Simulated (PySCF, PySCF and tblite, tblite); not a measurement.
# C6H18BN3: conformers and averaged spectra

Which conformers does C6H18BN3 (`CN(C)B(N(C)C)N(C)C`) populate, and what do their averaged NMR parameters look like?

Programs: PySCF 2.14.0 with density-fitted response routines of our own, and tblite 0.8.0. All values are computed, except where a source is named. Atoms count from 0 throughout.

## (1) The molecule as given

28 atoms, charge 0, multiplicity 1; geometry from: UFF geometry.

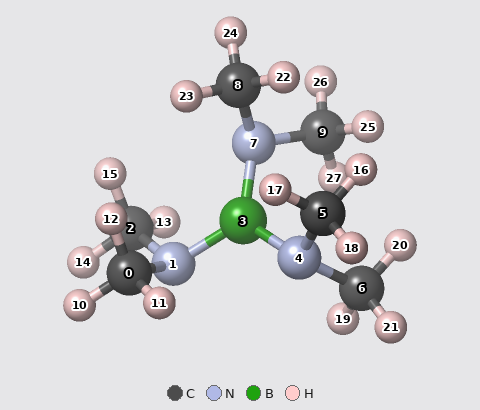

The starting geometry (carbon dark grey, nitrogen light blue, boron green, hydrogen pink), atoms numbered.

## (2) GFN2-xTB relaxation, conformer 1

What the job is given:

```
{"job": {"xc": "GFN2-xTB", "basis": "xTB", "kind": "relax"}, "charge": 0, "multiplicity": 1}
C     -1.286800    -2.345100     0.251100
N     -1.170000    -1.264800    -0.753900
C     -2.464300    -0.644600    -0.977500
B     -0.110600    -0.238300    -0.280700
N      1.362700    -0.719500    -0.208900
C      2.031700    -0.444700     1.055200
C      2.161800    -0.262300    -1.367500
N     -0.553200     1.195300     0.111000
C     -0.634900     1.405700     1.558000
C      0.190900     2.253500    -0.559100
H     -2.032600    -3.102000    -0.098600
H     -0.329300    -2.874000     0.384700
H     -1.636600    -1.944200     1.247200
H     -2.377900     0.164600    -1.744100
H     -3.188800    -1.382000    -1.385900
H     -2.902100    -0.215800    -0.031000
H      2.295900     0.634800     1.161000
H      1.401000    -0.768800     1.913400
H      2.977200    -1.028400     1.118700
H      1.613500    -0.420900    -2.310100
H      2.442500     0.809500    -1.271300
H      3.092500    -0.863200    -1.422800
H      0.368300     1.554900     2.024600
H     -1.164500     0.554200     2.056000
H     -1.237500     2.326700     1.762400
H      1.199800     2.369000    -0.120600
H     -0.341600     3.223300    -0.446700
H      0.272100     2.054500    -1.650500
```

On the command line:

```bash
OMP_NUM_THREADS=1 python ens_run.py task.json out
```

One launch serves the whole session.

The log of the run:

```text
step      E/eV     max force
  0    -871.28263    2.998
  1    -871.56174    1.979
  2    -871.76445    1.055
  3    -871.82339    0.538
  4    -871.89418    0.492
  5    -871.93990    0.532
  6    -872.02479    0.575
  7    -872.06106    0.352
  8    -872.08369    0.315
  9    -872.09894    0.291
 10    -872.12165    0.323
 11    -872.15235    0.485
 12    -872.19143    0.506
 13    -872.22727    0.447
 14    -872.25569    0.325
 15    -872.27575    0.260
 16    -872.28668    0.211
 17    -872.29479    0.210
 18    -872.30303    0.195
 19    -872.31440    0.231
 20    -872.33118    0.312
 21    -872.35544    0.322
 22    -872.38763    0.370
 23    -872.42609    0.427
 24    -872.46212    0.507
 25    -872.50024    0.625
 26    -872.53589    0.459
 27    -872.56649    0.289
 28    -872.57928    0.278
 29    -872.60335    0.318
 30    -872.62635    0.355
 31    -872.65050    0.308
 32    -872.65880    0.368
 33    -872.67818    0.292
 34    -872.68998    0.255
 35    -872.71242    0.292
 36    -872.72401    0.340
 37    -872.73804    0.302
 38    -872.74851    0.197
 39    -872.75626    0.175
 40    -872.76271    0.183
 41    -872.76849    0.163
 42    -872.77720    0.156
 43    -872.78345    0.170
 44    -872.79327    0.146
 45    -872.80068    0.139
 46    -872.80691    0.126
 47    -872.81150    0.128
 48    -872.81633    0.137
 49    -872.82131    0.159
 50    -872.82590    0.151
 51    -872.83018    0.141
 52    -872.83596    0.148
 53    -872.84466    0.198
 54    -872.85740    0.246
 55    -872.87212    0.271
 56    -872.88712    0.211
 57    -872.89844    0.211
 58    -872.90628    0.185
 59    -872.91112    0.169
 60    -872.91607    0.163
 61    -872.91981    0.137
 62    -872.92568    0.110
 63    -872.92874    0.106
 64    -872.93484    0.154
 65    -872.93931    0.145
 66    -872.94421    0.131
 67    -872.94831    0.136
 68    -872.95206    0.123
 69    -872.95528    0.127
 70    -872.95826    0.140
 71    -872.96076    0.121
 72    -872.96335    0.118
 73    -872.96700    0.138
 74    -872.97127    0.140
 75    -872.97491    0.157
 76    -872.97863    0.184
 77    -872.98279    0.225
 78    -872.98837    0.230
 79    -872.99592    0.258
 80    -873.00465    0.260
 81    -873.01337    0.273
 82    -873.02125    0.217
 83    -873.02963    0.169
 84    -873.03834    0.141
 85    -873.04542    0.148
 86    -873.05262    0.152
 87    -873.05886    0.215
 88    -873.06329    0.296
 89    -873.07080    0.153
 90    -873.07672    0.136
 91    -873.08273    0.129
 92    -873.08588    0.144
 93    -873.08990    0.147
 94    -873.09422    0.137
 95    -873.09830    0.123
 96    -873.10112    0.109
 97    -873.10469    0.111
 98    -873.10828    0.127
 99    -873.11136    0.118
100    -873.11341    0.087
101    -873.11477    0.073
102    -873.11602    0.072
103    -873.11717    0.078
104    -873.11892    0.075
105    -873.12025    0.075
106    -873.12157    0.081
107    -873.12309    0.082
108    -873.12505    0.084
109    -873.12717    0.082
110    -873.12939    0.090
111    -873.13203    0.104
112    -873.13540    0.122
113    -873.13910    0.118
114    -873.14220    0.107
115    -873.14461    0.087
116    -873.14679    0.107
117    -873.14918    0.097
118    -873.15118    0.093
119    -873.15281    0.084
120    -873.15393    0.087
121    -873.15525    0.073
122    -873.15620    0.047
123    -873.15700    0.054
124    -873.15742    0.044
125    -873.15772    0.039
126    -873.15772    0.039
127    -873.15785    0.026
128    -873.15814    0.028
129    -873.15825    0.029
130    -873.15851    0.037
131    -873.15875    0.043
132    -873.15909    0.049
133    -873.15941    0.049
134    -873.15973    0.037
135    -873.16000    0.031
136    -873.16024    0.028
137    -873.16041    0.021
138    -873.16053    0.020
139    -873.16062    0.017
140    -873.16071    0.021
141    -873.16080    0.018
142    -873.16086    0.015
143    -873.16092    0.014
144    -873.16098    0.014
145    -873.16105    0.017
146    -873.16113    0.018
147    -873.16122    0.018
148    -873.16131    0.019
149    -873.16139    0.019
150    -873.16146    0.015
151    -873.16153    0.016
152    -873.16159    0.014
153    -873.16164    0.014
154    -873.16170    0.018
155    -873.16175    0.015
156    -873.16179    0.013
157    -873.16182    0.010
158    -873.16186    0.010
159    -873.16190    0.013
160    -873.16195    0.015
161    -873.16202    0.016
162    -873.16209    0.018
163    -873.16216    0.022
164    -873.16223    0.018
165    -873.16229    0.016
166    -873.16234    0.010
167    -873.16237    0.012
168    -873.16240    0.013
169    -873.16242    0.009
170    -873.16244    0.009
171    -873.16247    0.008
172    -873.16249    0.011
173    -873.16251    0.008
174    -873.16252    0.006
175    -873.16252    0.006
176    -873.16253    0.005
177    -873.16254    0.006
178    -873.16255    0.008
179    -873.16256    0.008
180    -873.16258    0.009
181    -873.16260    0.008
182    -873.16262    0.009
183    -873.16264    0.009
184    -873.16266    0.008
185    -873.16267    0.008
186    -873.16268    0.006
187    -873.16269    0.007
188    -873.16270    0.006
189    -873.16271    0.006
190    -873.16271    0.006
191    -873.16272    0.007
192    -873.16274    0.009
193    -873.16276    0.009
194    -873.16277    0.008
195    -873.16279    0.007
196    -873.16280    0.007
197    -873.16281    0.007
198    -873.16282    0.004
```

The energy fell by 1.880 eV, and the atoms moved 1.06 Å (root mean square).

## (3) Shieldings, conformer 1: B97-2/6-31G*

What the job is given:

```
{"job": {"xc": "B97-2", "basis": "6-31G*", "kind": "nmr", "pop": true}, "charge": 0, "multiplicity": 1}
C     -0.979373    -2.334924    -0.105968
N     -1.082595    -0.903999    -0.242901
C     -2.402023    -0.495842    -0.654530
B     -0.002218     0.001647    -0.000748
N      1.343110    -0.402433    -0.271554
C      2.486543     0.046912     0.481701
C      1.716505    -1.304671    -1.331501
N     -0.266149     1.309787     0.513924
C     -1.351244     1.620642     1.409970
C      0.524931     2.473696     0.203058
H     -1.140184    -2.851341    -1.062253
H      0.000094    -2.599878     0.279326
H     -1.738529    -2.701985     0.597778
H     -2.423399     0.576781    -0.819518
H     -2.675586    -0.995505    -1.593783
H     -3.163926    -0.759106     0.092134
H      3.182963     0.629283    -0.137068
H      2.161726     0.656734     1.318767
H      3.039979    -0.815592     0.876764
H      0.843056    -1.565952    -1.920551
H      2.449547    -0.825445    -1.994588
H      2.175651    -2.224499    -0.943756
H     -0.962353     2.086895     2.325355
H     -1.875747     0.711419     1.686214
H     -2.065310     2.324251     0.960260
H      1.014912     2.886468     1.095708
H     -0.113909     3.262820    -0.216076
H      1.282629     2.221197    -0.531951
```

The log of the run:

```text
coarse grid: 21952 points
cycle   1  E = -428.5102810765  dE =  9.962e-01  |g| = 5.209e-01  |ddm| = 4.594e+00
cycle   2  E = -428.4829960820  dE =  2.728e-02  |g| = 6.290e-01  |ddm| = 1.469e+00
cycle   3  E = -428.5835396411  dE = -1.005e-01  |g| = 7.525e-02  |ddm| = 8.757e-01
cycle   4  E = -428.5845785378  dE = -1.039e-03  |g| = 2.619e-02  |ddm| = 7.062e-02
cycle   5  E = -428.5847317378  dE = -1.532e-04  |g| = 3.800e-03  |ddm| = 2.137e-02
cycle   6  E = -428.5847345895  dE = -2.852e-06  |g| = 1.198e-03  |ddm| = 3.630e-03
final grid: 208128 points
cycle   7  E = -428.4911169484  dE = -9.848e-05  |g| = 5.725e-03  |ddm| = 4.398e-02
cycle   8  E = -428.4911160292  dE =  9.192e-07  |g| = 6.271e-03  |ddm| = 1.216e-02
cycle   9  E = -428.4911260703  dE = -1.004e-05  |g| = 4.822e-04  |ddm| = 6.242e-03
cycle  10  E = -428.4911261087  dE = -3.848e-08  |g| = 2.700e-04  |ddm| = 6.231e-04
cycle  11  E = -428.4911261233  dE = -1.451e-08  |g| = 5.348e-05  |ddm| = 2.425e-04
cycle  12  E = -428.4911261238  dE = -5.620e-10  |g| = 1.958e-05  |ddm| = 6.687e-05
converged SCF energy = -428.4911261238

GIAO shielding tensors (ppm)
atom      isotropic    diamagn.    paramagn.     s11        s22        s33       span
  0 C      155.101     247.256     -92.155    135.888    140.846    188.570     52.681
  1 N      222.144     318.632     -96.488    187.563    230.430    248.439     60.876
  2 C      155.114     247.233     -92.119    135.905    140.903    188.535     52.630
  3 B       92.373     203.316    -110.943     89.514     89.662     97.942      8.428
  4 N      222.249     318.644     -96.394    187.872    230.319    248.556     60.684
  5 C      155.109     247.251     -92.143    135.835    140.972    188.519     52.684
  6 C      155.109     247.239     -92.130    135.929    140.847    188.551     52.622
  7 N      221.963     318.612     -96.650    187.337    230.267    248.284     60.947
  8 C      155.098     247.238     -92.140    135.908    140.844    188.541     52.632
  9 C      155.088     247.242     -92.154    135.928    140.835    188.501     52.573
 10 H       29.962      30.811      -0.849     26.017     27.929     35.941      9.924
 11 H       29.505      31.993      -2.488     24.768     30.072     33.676      8.908
 12 H       30.113      30.637      -0.523     25.700     28.013     36.626     10.926
 13 H       29.499      31.977      -2.478     24.750     30.061     33.685      8.935
 14 H       30.104      30.616      -0.512     25.684     28.004     36.624     10.940
 15 H       29.962      30.795      -0.834     26.025     27.910     35.951      9.926
 16 H       29.956      30.808      -0.852     25.994     27.936     35.937      9.943
 17 H       29.509      31.996      -2.486     24.781     30.043     33.704      8.923
 18 H       30.116      30.640      -0.524     25.699     28.028     36.621     10.923
 19 H       29.504      31.989      -2.485     24.759     30.066     33.687      8.928
 20 H       30.103      30.621      -0.518     25.679     28.004     36.626     10.947
 21 H       29.967      30.809      -0.842     26.035     27.914     35.953      9.917
 22 H       30.111      30.628      -0.517     25.704     28.010     36.618     10.915
 23 H       29.501      31.981      -2.481     24.755     30.069     33.678      8.923
 24 H       29.958      30.797      -0.839     26.019     27.909     35.947      9.928
 25 H       29.960      30.810      -0.850     26.015     27.931     35.933      9.918
 26 H       30.109      30.624      -0.514     25.701     28.006     36.622     10.921
 27 H       29.503      31.989      -2.486     24.761     30.064     33.684      8.923
```

It took 37 s on 1 thread of Arm Neoverse V2, shared host; peak memory 0.86 GiB.

In short: HOMO -5.32 eV, LUMO 2.44 eV; dipole 0.00 D.

## (4) Single-point energy, conformer 1: PBE0/def2-SVP

Changed since step 3:

```diff
@@ -1,2 +1,2 @@
-{"job": {"xc": "B97-2", "basis": "6-31G*", "kind": "nmr", "pop": true}, "charge": 0, "multiplicity": 1}
+{"job": {"xc": "PBE0", "basis": "def2-SVP", "kind": "sp"}, "charge": 0, "multiplicity": 1}
 C     -0.979373    -2.334924    -0.105968
```

The log of the run:

```text
coarse grid: 21952 points
cycle   1  E = -427.7170471030  dE =  9.971e-01  |g| = 4.564e-01  |ddm| = 5.138e+00
cycle   2  E = -427.7028256880  dE =  1.422e-02  |g| = 5.335e-01  |ddm| = 1.367e+00
cycle   3  E = -427.7753119175  dE = -7.249e-02  |g| = 6.843e-02  |ddm| = 7.770e-01
cycle   4  E = -427.7761151886  dE = -8.033e-04  |g| = 2.801e-02  |ddm| = 6.826e-02
cycle   5  E = -427.7762882823  dE = -1.731e-04  |g| = 3.812e-03  |ddm| = 2.408e-02
cycle   6  E = -427.7762912416  dE = -2.959e-06  |g| = 9.859e-04  |ddm| = 3.984e-03
final grid: 208128 points
cycle   7  E = -427.8285649556  dE = -8.210e-05  |g| = 1.226e-02  |ddm| = 5.402e-02
cycle   8  E = -427.8285532567  dE =  1.170e-05  |g| = 1.419e-02  |ddm| = 2.829e-02
cycle   9  E = -427.8286038608  dE = -5.060e-05  |g| = 1.212e-03  |ddm| = 1.585e-02
cycle  10  E = -427.8286041576  dE = -2.968e-07  |g| = 2.793e-04  |ddm| = 1.140e-03
cycle  11  E = -427.8286041735  dE = -1.596e-08  |g| = 5.636e-05  |ddm| = 2.940e-04
cycle  12  E = -427.8286041742  dE = -6.629e-10  |g| = 2.032e-05  |ddm| = 9.192e-05
converged SCF energy = -427.8286041742
```

It took 22 s on 1 thread of Arm Neoverse V2, shared host; peak memory 0.89 GiB.

Key values: HOMO -5.69 eV, LUMO 1.53 eV; dipole 0.01 D.

(Continued in part 2 of 2.)
